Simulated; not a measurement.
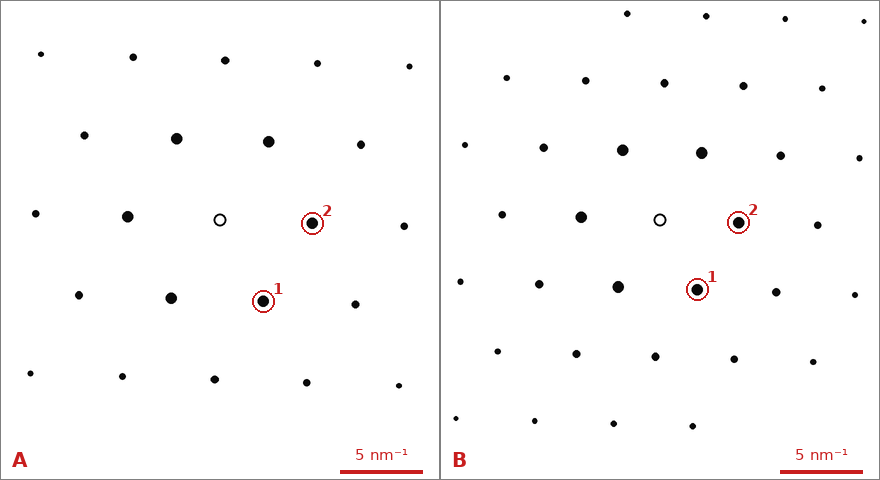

Kinematic electron diffraction patterns (200 kV, B = 0.5 Å², same scale) along [111] of the run's own cell, for the start and the end of one relaxation of Bi2Cl3 with DFT PBE, scalar-relativistic, plane waves, PAW. k mesh 12×12×12. The start is a generated model structure, and the relaxation ends in the nearest stationary point of its symmetry, not necessarily the ground state. Spot 1 is 0 -1 1 and spot 2 is 1 -1 0 in both.

Start structure:

```yaml
crystal:
  lattice:
    - [2.06402, 1.19166, 9.56778]
    - [-2.06402, 1.19166, 9.56778]
    - [0.00000, -2.38332, 9.56778]
  atoms:
    - { symbol: Bi, position: [0.40000, 0.40000, 0.40000] }
    - { symbol: Bi, position: [0.60000, 0.60000, 0.60000] }
    - { symbol: Cl, position: [0.00000, 0.00000, 0.00000] }
    - { symbol: Cl, position: [0.20950, 0.20950, 0.20950] }
    - { symbol: Cl, position: [0.79050, 0.79050, 0.79050] }
```

Which pattern belongs to the start structure, and which to the relaxed one?

B is the start: its cell gives d(1) = 2.064 Å, d(2) = 2.064 Å and an angle of 60.0°. A is the relaxed structure, with d(1) = 1.768 Å (-14.4 %), d(2) = 1.768 Å (-14.4 %) and 60.0°.

Summarise the relaxation behind the change.

The volume changed by -1.5 % to 27.82 Å³ an atom; with the mean shift removed, the atoms moved by up to 0.14 Å relative to the cell; the space group stayed R-3m (No. 166); the free energy fell by 280 meV an atom. Relaxed cell: a = 13.012 Å, b = 13.012 Å, c = 13.012 Å, α = 15.62°, β = 15.62°, γ = 15.62°.

Time and hardware: the PBE cell relaxation behind this (5 atoms in its input) took 7.9 min on one thread of Intel Xeon 6975P-C (Granite Rapids), with a peak memory of 0.86 GiB. Launch command: `dft run input.yaml --threads 1 --pin off --max-ram 2560MiB --backend cpu --events-out ev --progress --plain --runs-dir out`. The host was shared with other jobs. The program was a development build.
